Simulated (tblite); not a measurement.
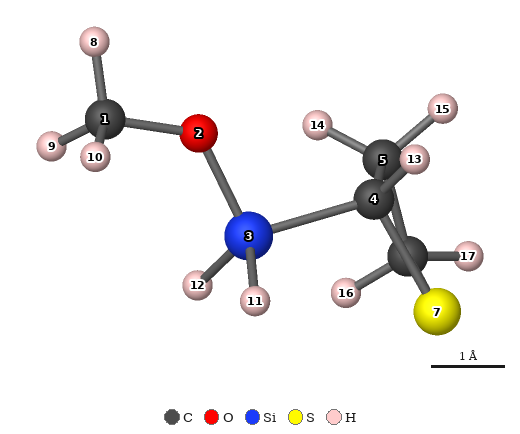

Fig. 1: The structure as given in the input (ball-and-stick view, seen at a tilt; atoms are numbered from 1 in the order of the input). Bond lengths as drawn: C–C 1.53 Å, C–H 1.09 Å, C–O 1.39 Å, C–S 1.83 to 1.84 Å, C–Si 1.89 Å, H–Si 1.46 to 1.47 Å and O–Si 1.62 Å.

# Run report: C4H10OSSi, relaxed scan

System: C4H10OSSi, SMILES CO[SiH2][C@@H]1CCS1.
Method: GFN2-xTB relaxed scan under a harmonic restraint, gas phase (tblite 0.8.0).

**Log**
```
point  coordinate     E/eV
  0     -8.400     -618.51906
  1     -0.200     -618.50829
  2      7.900     -618.50171
  3     15.900     -618.49671
```

This output came from the following input.

**Input**
```
{"job": {"xc": "GFN2-xTB", "basis": "xTB", "coordinate": [["t", [3, 4, 5, 6], 1.0]], "kind": "drive"}, "charge": 0, "multiplicity": 1}
C     -3.114364    -0.173647    -0.311845
O     -1.790324     0.257961    -0.390220
Si    -0.634841     0.039882     0.722185
C      0.858892     0.904202    -0.045181
C      1.608451     0.135608    -1.136919
C      2.640656    -0.490477    -0.204635
S      2.253324     0.692251     1.138024
H     -3.629752     0.144411    -1.218091
H     -3.161516    -1.261365    -0.229248
H     -3.609079     0.260632     0.559014
H     -0.961369     0.650709     2.011720
H     -0.346879    -1.384154     0.926981
H      0.696950     1.957209    -0.265426
H      0.998967    -0.580886    -1.688817
H      2.080794     0.812491    -1.849879
H      2.395355    -1.503066     0.110906
H      3.678517    -0.438628    -0.524812
```

The first line tells a small driver script what to run in tblite; the rest is the geometry in Å.

Launch command:
```bash
OMP_NUM_THREADS=1 python <driver script> task.json out
```

**Results in brief**

| quantity | value |
| --- | --- |
| outcome | converged |
| hardware | 1 CPU thread, shared host |
| wall time | 1.1 s |
| peak memory | 0.19 GiB |

Hardware: one thread of Arm Neoverse V2. The machine was shared with other jobs.
